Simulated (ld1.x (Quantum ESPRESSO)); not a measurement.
**An RRKJ potential for zinc, from input to tests**

Do these settings give a usable potential? It is generated, then checked for transferability, scattering, ghosts and hardness.

Program: ld1.x (Quantum ESPRESSO) 7.5. Reference atom: PBE, scalar-relativistic, spherical and spin-unpolarised. All values are calculated.

### Step 1. Settings

Typed settings, in words:

```
element                 : zinc (Zn, Z = 30)
type                    : norm-conserving RRKJ (Kleinman–Bylander form)
frozen core             : [Ar]
valence charge          : 12
reference configuration : 3d10 4s2 4p0
partial waves           : 4s (bound): rc 1.85 bohr; 4p (bound, empty): rc 2.85 bohr; 3d (bound): rc 0.90 bohr
local potential         : all-electron potential smoothed inside 2.10 bohr (lloc = -1)
core correction         : Bessel-smoothed model core inside 0.70 bohr
```

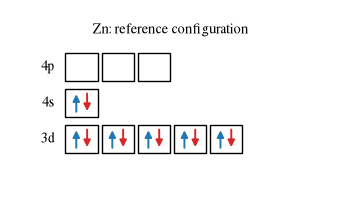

The outer shells as boxes. The arrows follow Hund's rule for the drawing; the calculation itself is spin-unpolarised.

The nodes and maxima of the atom's own shells, from an earlier all-electron run, set the scale for the radii.

All-electron outer shells of the reference configuration (PBE, scalar-relativistic, ld1.x):

| shell | level (eV) | outermost node (bohr) | outermost maximum (bohr) |
| --- | --- | --- | --- |
| 3s | -129.23 | 0.28 | 0.59 |
| 3p | -83.40 | 0.25 | 0.59 |
| 3d | -10.14 | – | 0.57 |
| 4s | -5.98 | 0.85 | 2.09 |
| 4p | -1.12 | 0.92 | 3.08 |

### Step 2. Generating the potential

File Zn.in:

```
 &input
   title='Zn', zed=30., rel=1, dft='PBE', iswitch=3,
   config='[Ar] 3d10 4s2 4p0',
   nld=3, rlderiv=3.10, eminld=-3.0, emaxld=5.0, deld=0.02
 /
 &inputp
   pseudotype=2, tm=.false., rho0=0.02, lloc=-1, rcloc=2.10,
   nlcc=.true., new_core_ps=.true., rcore=0.70,
   file_pseudopw='Zn.UPF', file_wfcaegen='ae.wfc', file_wfcncgen='nc.wfc', file_beta='beta', file_chi='chi'
 /
3
4S  1  0   2.00   0.00  1.85  1.85  0.0
4P  2  1   0.00   0.00  2.85  2.85  0.0
3D  3  2  10.00   0.00  0.90  0.90  0.0
 &test
   configts(1)='3d10 4s2 4p0'
 /
```

Run with:

```sh
$ ld1.x < Zn.in > Zn.out
```

What the program wrote to Zn.out (without the banner and most projector matrices):

```text
     Program LD1 v.7.5
     --------------------------- All-electron run ----------------------------

     Zn
     scalar relativistic calculation

     atomic number is 30.00
     dft =PBE   lsd =0 sic =0 latt =0  beta=0.20 tr2=1.0E-14
     Exchange-correlation= PBE
                           (   1   4   3   4   0   0   0)
     mesh =1201 r(mesh) =  99.36527 a.u. xmin = -7.00 dx = 0.01250
     1 Ry =  13.60569312 eV, c = 137.03599908

     n l     nl                  e(Ry)          e(Ha)          e(eV)
     1 0     1S 1( 2.00)      -700.1289      -350.0645     -9525.7391
     2 0     2S 1( 2.00)       -85.1358       -42.5679     -1158.3320
     2 1     2P 1( 6.00)       -73.7947       -36.8974     -1004.0284
     3 0     3S 1( 2.00)        -9.4984        -4.7492      -129.2320
     3 1     3P 1( 6.00)        -6.1299        -3.0650       -83.4022
     3 2     3D 1(10.00)        -0.7453        -0.3726       -10.1401
     4 0     4S 1( 2.00)        -0.4394        -0.2197        -5.9784
     4 1     4P 1( 0.00)        -0.0820        -0.0410        -1.1157

     final scf error:  2.0E-15 reached in  27 iterations

     Etot =   -3592.040867 Ry,   -1796.020433 Ha,  -48872.205716 eV

     Ekin =    3649.231452 Ry,    1824.615726 Ha,   49650.323265 eV
     Encl =   -8655.752198 Ry,   -4327.876099 Ha, -117767.508157 eV
     Eh   =    1557.506062 Ry,     778.753031 Ha,   21190.949512 eV
     Exc  =    -143.026182 Ry,     -71.513091 Ha,   -1945.970336 eV

     normalization and overlap integrals

     s(1S/1S) =  1.000000  <r> =   0.0503  <r2> =    0.0034  r(max) =   0.0329
     s(2S/2S) =  1.000000  <r> =   0.2262  <r2> =    0.0604  r(max) =   0.1894
     s(2P/2P) =  1.000000  <r> =   0.1983  <r2> =    0.0482  r(max) =   0.1513
     s(3S/3S) =  1.000000  <r> =   0.6810  <r2> =    0.5360  r(max) =   0.5908
     s(3P/3P) =  1.000000  <r> =   0.7133  <r2> =    0.6015  r(max) =   0.5908
     s(3D/3D) =  1.000000  <r> =   0.9115  <r2> =    1.1324  r(max) =   0.5691
     s(4S/4S) =  1.000000  <r> =   2.6547  <r2> =    8.2934  r(max) =   2.0882
     s(4P/4P) =  1.000000  <r> =   4.3426  <r2> =   23.2889  r(max) =   3.0765

     ------------------------ End of All-electron run ------------------------

     --------------------- Generating NC pseudopotential ---------------------

      Generating local potential from pseudized AE potential:
      Matching radius rcloc =   2.1000

      Local pseudo, rcloc= 2.114 Estimated cut-off energy=     5.46 Ry

      Computing core charge for nlcc:

       r > 0.70 : true rho core
      Core charge pseudized with two Bessel functions
      Integrated core pseudo-charge :  10.04

      Wfc   4S  rcut= 1.866  Estimated cut-off energy=       12.34 Ry
      Using 4 Bessel functions for this wfc, rho(0) = 0.020
      This function has    0 nodes for 0 < r <    1.866

      Wfc   4P  rcut= 2.854  Estimated cut-off energy=       21.23 Ry
      This function has    0 nodes for 0 < r <    2.854

      Wfc   3D  rcut= 0.904  Estimated cut-off energy=      284.90 Ry
      This function has    0 nodes for 0 < r <    0.904

     ------------------- End of pseudopotential generation -------------------

     [... the all-electron block is printed once more ...]


     Computing logarithmic derivative in   3.09588
     Computing logarithmic derivative in   3.09588
     Computing the partial wave expansion
     R is outside the sphere for l=    0 j= 0.00
     R is outside the sphere for l=    1 j= 0.00
     R is outside the sphere for l=    2 j= 0.00

     ---------------------- Testing the pseudopotential ----------------------

     Zn
     scalar relativistic calculation

     atomic number is 30.00   valence charge is 12.00
     dft =PBE   lsd =0 sic =0 latt =0  beta=0.20 tr2=1.0E-14
     mesh =1201 r(mesh) =  99.36527 xmin = -7.00 dx = 0.01250

     n l     nl             e AE (Ry)        e PS (Ry)    De AE-PS (Ry)
     3 2     3D   1(10.00)       -0.74529       -0.74529        0.00000
     1 0     4S   1( 2.00)       -0.43941       -0.43941        0.00000
     2 1     4P   1( 0.00)       -0.08200       -0.08200        0.00000

     eps = 5.2E-15  iter =  4

     Etot =   -3592.040867 Ry,   -1796.020433 Ha,  -48872.205716 eV
     Etotps =  -149.808791 Ry,     -74.904395 Ha,   -2038.252437 eV

     Ekin =     190.263818 Ry,      95.131909 Ha,    2588.671115 eV
     Encl =    -254.028027 Ry,    -127.014013 Ha,   -3456.227377 eV
     Ehrt =     121.032935 Ry,      60.516467 Ha,    1646.736971 eV
     Ecxc =     -49.919172 Ry,     -24.959586 Ha,    -679.184931 eV
     (Ecc =     -23.207227 Ry,     -11.603614 Ha,    -315.750411 eV)
     Epseu=    -157.158345 Ry,     -78.579173 Ha,   -2138.248215 eV

     ---------------------- End of pseudopotential test ----------------------
```

Wall time 1.4 s (1 thread of Neoverse-V1, shared host). This counts the later configuration tests of the new file too.

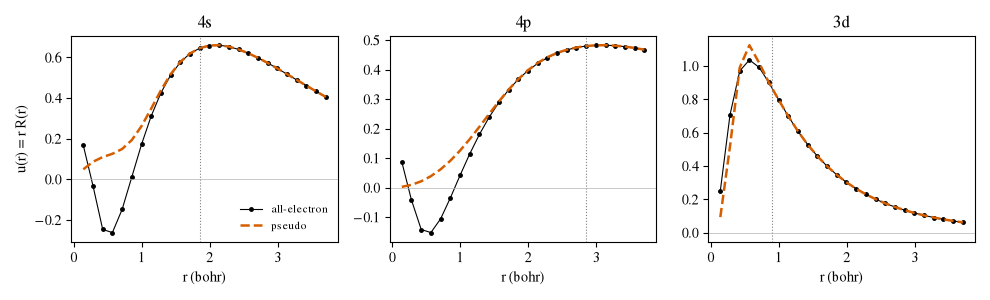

Bound waves of the atom and their pseudo partners (4s, 4p, 3d), with the matching radii dotted. The curves join 26 sampled radii, too few to resolve the innermost nodes.

### Step 3. Testing the new file in other configurations

File Zn.test.in:

```
 &input
   title='Zn', zed=30., rel=1, dft='PBE', iswitch=2,
   config='[Ar] 3d10 4s2 4p0'
 /
 &test
   file_pseudo='Zn.UPF', nconf=8,
   configts(1)='3d10 4s2 4p0',
   configts(2)='3d10 4s1 4p0',
   configts(3)='3d10 4s0 4p0',
   configts(4)='3d9 4s0 4p0',
   configts(5)='3d10 4s0 4p1',
   configts(6)='3d8 4s0 4p0',
   configts(7)='3d9 4s2 4p1',
   configts(8)='3d10 4s1.5 4p0'
 /
```

Run with:

```sh
$ ld1.x < Zn.test.in > Zn.test.out
```

Zn.test.out, the pseudopotential blocks, each with the warnings that came before it:

```text
     ---------------------- Testing the pseudopotential ----------------------

     Zn
     scalar relativistic calculation

     atomic number is 30.00   valence charge is 12.00
     dft =PBE   lsd =0 sic =0 latt =0  beta=0.20 tr2=1.0E-14
     mesh =1201 r(mesh) =  99.36527 xmin = -7.00 dx = 0.01250

     n l     nl             e AE (Ry)        e PS (Ry)    De AE-PS (Ry)
     3 2     3D   1(10.00)       -0.74529       -0.74529        0.00000
     1 0     4S   1( 2.00)       -0.43941       -0.43941        0.00000
     2 1     4P   1( 0.00)       -0.08200       -0.08200        0.00000

     eps = 2.4E-15  iter = 14

     Etot =   -3592.040867 Ry,   -1796.020433 Ha,  -48872.205716 eV
     Etotps =  -149.808789 Ry,     -74.904395 Ha,   -2038.252417 eV

     Ekin =     190.263821 Ry,      95.131910 Ha,    2588.671160 eV
     Encl =    -254.028026 Ry,    -127.014013 Ha,   -3456.227368 eV
     Ehrt =     121.032934 Ry,      60.516467 Ha,    1646.736964 eV
     Ecxc =     -49.919172 Ry,     -24.959586 Ha,    -679.184932 eV
     (Ecc =     -23.207227 Ry,     -11.603614 Ha,    -315.750411 eV)
     Epseu=    -157.158347 Ry,     -78.579173 Ha,   -2138.248240 eV

     ---------------------- End of pseudopotential test ----------------------

     ---------------------- Testing the pseudopotential ----------------------

     Zn
     scalar relativistic calculation

     atomic number is 30.00   valence charge is 12.00
     dft =PBE   lsd =0 sic =0 latt =0  beta=0.20 tr2=1.0E-14
     mesh =1201 r(mesh) =  99.36527 xmin = -7.00 dx = 0.01250

     n l     nl             e AE (Ry)        e PS (Ry)    De AE-PS (Ry)
     3 2     3D   1(10.00)       -1.45234       -1.44733       -0.00501  !
     1 0     4S   1( 1.00)       -1.02881       -1.03004        0.00123
     2 1     4P   1( 0.00)       -0.57164       -0.57244        0.00080

     eps = 8.3E-17  iter = 12

     Etot =   -3591.314101 Ry,   -1795.657050 Ha,  -48862.317563 eV
     Etotps =  -149.081470 Ry,     -74.540735 Ha,   -2028.356733 eV
     dEtot_ae =       0.726766 Ry
     dEtot_ps =       0.727319 Ry,   Delta E=      -0.000553 Ry

     Ekin =     191.259210 Ry,      95.629605 Ha,    2602.214123 eV
     Encl =    -245.420595 Ry,    -122.710298 Ha,   -3339.117307 eV
     Ehrt =     112.997197 Ry,      56.498598 Ha,    1537.405184 eV
     Ecxc =     -49.536455 Ry,     -24.768228 Ha,    -673.977809 eV
     (Ecc =     -23.207227 Ry,     -11.603614 Ha,    -315.750411 eV)
     Epseu=    -158.380827 Ry,     -79.190413 Ha,   -2154.880924 eV

     ---------------------- End of pseudopotential test ----------------------

     ---------------------- Testing the pseudopotential ----------------------

     Zn
     scalar relativistic calculation

     atomic number is 30.00   valence charge is 12.00
     dft =PBE   lsd =0 sic =0 latt =0  beta=0.20 tr2=1.0E-14
     mesh =1201 r(mesh) =  99.36527 xmin = -7.00 dx = 0.01250

     n l     nl             e AE (Ry)        e PS (Ry)    De AE-PS (Ry)
     3 2     3D   1(10.00)       -2.26787       -2.25862       -0.00925  !
     1 0     4S   1( 0.00)       -1.69262       -1.69739        0.00478
     2 1     4P   1( 0.00)       -1.15083       -1.15498        0.00415

     eps = 5.7E-15  iter = 11

     Etot =   -3589.958585 Ry,   -1794.979293 Ha,  -48843.874834 eV
     Etotps =  -147.723090 Ry,     -73.861545 Ha,   -2009.875036 eV
     dEtot_ae =       2.082281 Ry
     dEtot_ps =       2.085699 Ry,   Delta E=      -0.003418 Ry

     Ekin =     192.650409 Ry,      96.325205 Ha,    2621.142346 eV
     Encl =    -235.408746 Ry,    -117.704373 Ha,   -3202.899163 eV
     Ehrt =     104.423944 Ry,      52.211972 Ha,    1420.760133 eV
     Ecxc =     -49.132352 Ry,     -24.566176 Ha,    -668.479701 eV
     (Ecc =     -23.207227 Ry,     -11.603614 Ha,    -315.750411 eV)
     Epseu=    -160.256345 Ry,     -80.128173 Ha,   -2180.398651 eV

     ---------------------- End of pseudopotential test ----------------------

     Warning: n=3, l=2 expected 0 nodes, found 1
     ---------------------- Testing the pseudopotential ----------------------

     Zn
     scalar relativistic calculation

     atomic number is 30.00   valence charge is 12.00
     dft =PBE   lsd =0 sic =0 latt =0  beta=0.20 tr2=1.0E-14
     mesh =1201 r(mesh) =  99.36527 xmin = -7.00 dx = 0.01250

     n l     nl             e AE (Ry)        e PS (Ry)    De AE-PS (Ry)
     3 2     3D   1( 9.00)       -3.72772       -3.77625        0.04854  !
     1 0     4S   1( 0.00)       -2.61361       -2.62432        0.01071  !
     2 1     4P   1( 0.00)       -1.95828       -1.96020        0.00193

     eps = 9.6E-15  iter = 11

     Etot =   -3586.979404 Ry,   -1793.489702 Ha,  -48803.341013 eV
     Etotps =  -144.727724 Ry,     -72.363862 Ha,   -1969.120998 eV
     dEtot_ae =       5.061462 Ry
     dEtot_ps =       5.081066 Ry,   Delta E=      -0.019603 Ry

     Ekin =     185.629870 Ry,      92.814935 Ha,    2525.623050 eV
     Encl =    -217.531810 Ry,    -108.765905 Ha,   -2959.671055 eV
     Ehrt =      89.741633 Ry,      44.870816 Ha,    1220.997117 eV
     Ecxc =     -47.544689 Ry,     -23.772345 Ha,    -646.878451 eV
     (Ecc =     -23.207227 Ry,     -11.603614 Ha,    -315.750411 eV)
     Epseu=    -155.022728 Ry,     -77.511364 Ha,   -2109.191659 eV

     ---------------------- End of pseudopotential test ----------------------

     ---------------------- Testing the pseudopotential ----------------------

     Zn
     scalar relativistic calculation

     atomic number is 30.00   valence charge is 12.00
     dft =PBE   lsd =0 sic =0 latt =0  beta=0.20 tr2=1.0E-14
     mesh =1201 r(mesh) =  99.36527 xmin = -7.00 dx = 0.01250

     n l     nl             e AE (Ry)        e PS (Ry)    De AE-PS (Ry)
     3 2     3D   1(10.00)       -1.58374       -1.57881       -0.00493
     1 0     4S   1( 0.00)       -1.11084       -1.11251        0.00166
     2 1     4P   1( 1.00)       -0.63824       -0.63911        0.00087

     eps = 7.9E-15  iter = 19

     Etot =   -3590.849298 Ry,   -1795.424649 Ha,  -48855.993599 eV
     Etotps =  -148.616026 Ry,     -74.308013 Ha,   -2022.024047 eV
     dEtot_ae =       1.191569 Ry
     dEtot_ps =       1.192763 Ry,   Delta E=      -0.001195 Ry

     Ekin =     192.298551 Ry,      96.149275 Ha,    2616.355069 eV
     Encl =    -243.731409 Ry,    -121.865704 Ha,   -3316.134753 eV
     Ehrt =     111.570040 Ry,      55.785020 Ha,    1517.987728 eV
     Ecxc =     -49.434399 Ry,     -24.717199 Ha,    -672.589261 eV
     (Ecc =     -23.207227 Ry,     -11.603614 Ha,    -315.750411 eV)
     Epseu=    -159.318810 Ry,     -79.659405 Ha,   -2167.642831 eV

     ---------------------- End of pseudopotential test ----------------------

     ---------------------- Testing the pseudopotential ----------------------

     Zn
     scalar relativistic calculation

     atomic number is 30.00   valence charge is 12.00
     dft =PBE   lsd =0 sic =0 latt =0  beta=0.20 tr2=1.0E-14
     mesh =1201 r(mesh) =  99.36527 xmin = -7.00 dx = 0.01250

     n l     nl             e AE (Ry)        e PS (Ry)    De AE-PS (Ry)
     3 2     3D   1( 8.00)       -5.39104       -5.53744        0.14640  !
     1 0     4S   1( 0.00)       -3.64200       -3.69716        0.05516  !
     2 1     4P   1( 0.00)       -2.88474       -2.89749        0.01275  !

     eps = 2.9E-15  iter = 10

     Etot =   -3582.436132 Ry,   -1791.218066 Ha,  -48741.526649 eV
     Etotps =  -140.089464 Ry,     -70.044732 Ha,   -1906.014255 eV
     dEtot_ae =       9.604734 Ry
     dEtot_ps =       9.719326 Ry,   Delta E=      -0.114591 Ry

     Ekin =     175.370453 Ry,      87.685227 Ha,    2386.036568 eV
     Encl =    -197.439788 Ry,     -98.719894 Ha,   -2686.305169 eV
     Ehrt =      74.476554 Ry,      37.238277 Ha,    1013.305134 eV
     Ecxc =     -45.578248 Ry,     -22.789124 Ha,    -620.123655 eV
     (Ecc =     -23.207227 Ry,     -11.603614 Ha,    -315.750411 eV)
     Epseu=    -146.918434 Ry,     -73.459217 Ha,   -1998.927133 eV

     ---------------------- End of pseudopotential test ----------------------

     ---------------------- Testing the pseudopotential ----------------------

     Zn
     scalar relativistic calculation

     atomic number is 30.00   valence charge is 12.00
     dft =PBE   lsd =0 sic =0 latt =0  beta=0.20 tr2=1.0E-14
     mesh =1201 r(mesh) =  99.36527 xmin = -7.00 dx = 0.01250

     n l     nl             e AE (Ry)        e PS (Ry)    De AE-PS (Ry)
     3 2     3D   1( 9.00)       -1.33743       -1.38606        0.04863  !
     1 0     4S   1( 2.00)       -0.63629       -0.63440       -0.00189
     2 1     4P   1( 1.00)       -0.19071       -0.18782       -0.00289

     eps = 7.3E-15  iter = 24

     Etot =   -3591.140966 Ry,   -1795.570483 Ha,  -48859.961944 eV
     Etotps =  -148.885974 Ry,     -74.442987 Ha,   -2025.696878 eV
     dEtot_ae =       0.899901 Ry
     dEtot_ps =       0.922815 Ry,   Delta E=      -0.022914 Ry

     Ekin =     183.664468 Ry,      91.832234 Ha,    2498.882383 eV
     Encl =    -246.666624 Ry,    -123.333312 Ha,   -3356.070392 eV
     Ehrt =     114.368681 Ry,      57.184341 Ha,    1556.065181 eV
     Ecxc =     -48.928493 Ry,     -24.464247 Ha,    -665.706064 eV
     (Ecc =     -23.207227 Ry,     -11.603614 Ha,    -315.750411 eV)
     Epseu=    -151.324006 Ry,     -75.662003 Ha,   -2058.867985 eV

     ---------------------- End of pseudopotential test ----------------------

     ---------------------- Testing the pseudopotential ----------------------

     Zn
     scalar relativistic calculation

     atomic number is 30.00   valence charge is 12.00
     dft =PBE   lsd =0 sic =0 latt =0  beta=0.20 tr2=1.0E-14
     mesh =1201 r(mesh) =  99.36527 xmin = -7.00 dx = 0.01250

     n l     nl             e AE (Ry)        e PS (Ry)    De AE-PS (Ry)
     3 2     3D   1(10.00)       -1.08333       -1.08093       -0.00241
     1 0     4S   1( 1.50)       -0.72323       -0.72364        0.00041
     2 1     4P   1( 0.00)       -0.31180       -0.31200        0.00020

     eps = 6.3E-15  iter = 15

     Etot =   -3591.751244 Ry,   -1795.875622 Ha,  -48868.265197 eV
     Etotps =  -149.519050 Ry,     -74.759525 Ha,   -2034.310308 eV
     dEtot_ae =       0.289623 Ry
     dEtot_ps =       0.289740 Ry,   Delta E=      -0.000117 Ry

     Ekin =     190.708551 Ry,      95.354276 Ha,    2594.722022 eV
     Encl =    -249.921088 Ry,    -124.960544 Ha,   -3400.349625 eV
     Ehrt =     117.113169 Ry,      58.556585 Ha,    1593.405840 eV
     Ecxc =     -49.732449 Ry,     -24.866225 Ha,    -676.644444 eV
     (Ecc =     -23.207227 Ry,     -11.603614 Ha,    -315.750411 eV)
     Epseu=    -157.687233 Ry,     -78.843616 Ha,   -2145.444101 eV

     ---------------------- End of pseudopotential test ----------------------
```

Energies count from the reference configuration 3d10 4s2 4p0; the error is all-electron less pseudo. A star marks tests that logged a warning.

| valence configuration | charge | ΔE all-electron (eV) | error AE − PS (meV) |
| --- | --- | --- | --- |
| 3d10 4s1 4p0 | +1 | 9.888 | -7.5 |
| 3d10 4s0 4p0 | +2 | 28.331 | -47 |
| 3d9 4s0 4p0 * | +3 | 68.865 | -267 |
| 3d10 4s0 4p1 | +1 | 16.212 | -16 |
| 3d8 4s0 4p0 | +4 | 130.679 | -1559 |
| 3d9 4s2 4p1 | 0 | 12.244 | -312 |
| 3d10 4s1.5 4p0 | +0.5 | 3.941 | -1.6 |

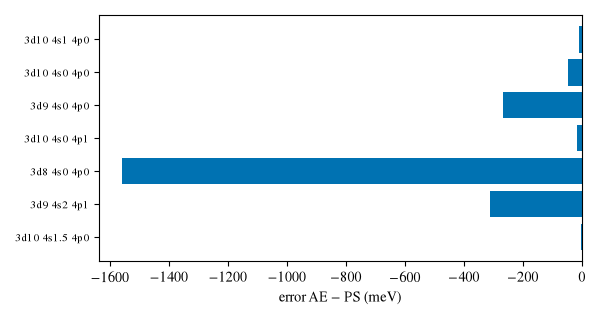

Error of the potential in each test configuration.

### Step 4. Scattering by logarithmic derivatives

Taken from the files of the generation run. The phase is arctan(r·u′/u) with u = r·R, unwrapped, with energies in Ry. A pole is an energy at which the radial function vanishes at the test radius. The pseudo phase is shifted by a multiple of π to meet the all-electron one at the reference energy. Levels narrower than the energy grid can be missing from the poles. The last column is the largest difference on the grid between −1 and +1 Ry.

| channel | radius (bohr) | reference (Ry) | poles AE | poles PS | window around the reference with phases within 0.05 rad (Ry) | largest difference near zero (rad) |
| --- | --- | --- | --- | --- | --- | --- |
| s | 3.10 | -0.44 | 0.22 | 0.21, 3.62 | below 1.5 | 0.008 |
| p | 3.10 | -0.08 | 1.07 | 1.05 | below 2.3 | 0.003 |
| d | 3.10 | -0.75 | -0.72, 2.62 | -0.72, 2.83 | below 0.7 | 0.099 |

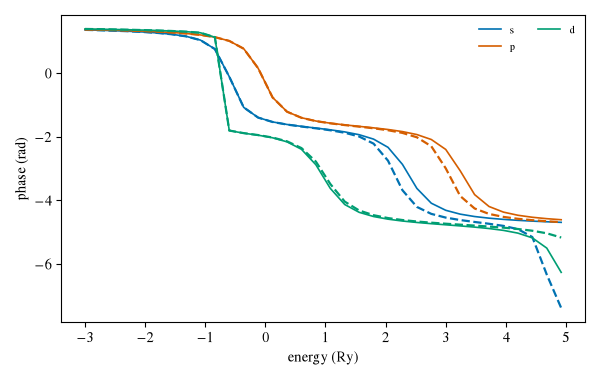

All-electron (solid) and pseudo (dashed) phases against energy.

### Step 5. Cutoff and ghost test in a Bessel basis

This step uses the generator's waves and projectors in a separate script. Basis: spherical Bessel functions vanishing at 20 bohr, q² up to the cutoff; potential fixed at the reference.

All-electron valence levels (Ry): 4s -0.4394, 4p -0.0820, 3d -0.7453. The lowest levels of each channel (Ry) by cutoff; the last column sums, over occupied levels, occupation times the distance from the level at 400 Ry. A positive value at high cutoff is not a bound level.

```
cutoff (Ry)     s #1     p #1     d #1    f #1  Σ f·Δε (mRy)
          8  -0.4117  -0.0806   0.0657  0.1145        8166.0
         25  -0.4266  -0.0820   0.0656  0.1145        8135.6
         50  -0.4394  -0.0820   0.0655  0.1145        8108.7
        100  -0.4394  -0.0820  -0.0328  0.1145        7126.0
        180  -0.4394  -0.0820  -0.7366  0.1145          88.0
        230  -0.4394  -0.0820  -0.7450  0.1145           3.5
        300  -0.4394  -0.0820  -0.7453  0.1145           0.6
        400  -0.4394  -0.0820  -0.7454  0.1145           0.0
```

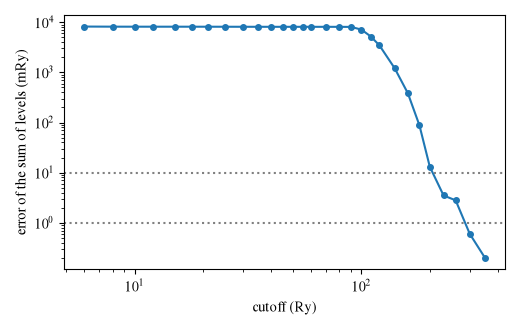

Occupation-weighted error of the valence levels against the cutoff; the dotted lines mark 10 and 1 mRy.

The sum stays within 10 mRy from 230 Ry and within 1 mRy from 300 Ry. The sum leaves out empty levels, which can need more. Ghost test: no level below the all-electron spectrum of its channel (s, p, d, f tested).

### Step 6. Results

| quantity | value |
| --- | --- |
| cutoffs for 10 and 1 mRy, occupied levels | 230 Ry and 300 Ry |
| bound ghosts | none found |
| largest test error (AE − PS) | -1559 meV, for 3d8 4s0 4p0 |
| largest phase difference near zero energy, channels read | 0.099 rad |

What this shows: By total energies transferability is poor: the largest error is 1559 meV on 130.7 eV, for 3d8 4s0 4p0. That test lies far up in energy; among those under 40 eV, nearer to bonding, the largest error is 312 meV. It counts as very hard, with 230 Ry needed at the looser tolerance. The slowest occupied level is 3d: taken alone it needs 230 Ry to come within 1 mRy, against 40 Ry for 4s. The Bessel-basis test finds no level below the valence levels. Of the channels read, d scatters worst near zero energy, by up to 0.10 rad. These are tests on the free atom; a crystal test is still owed.
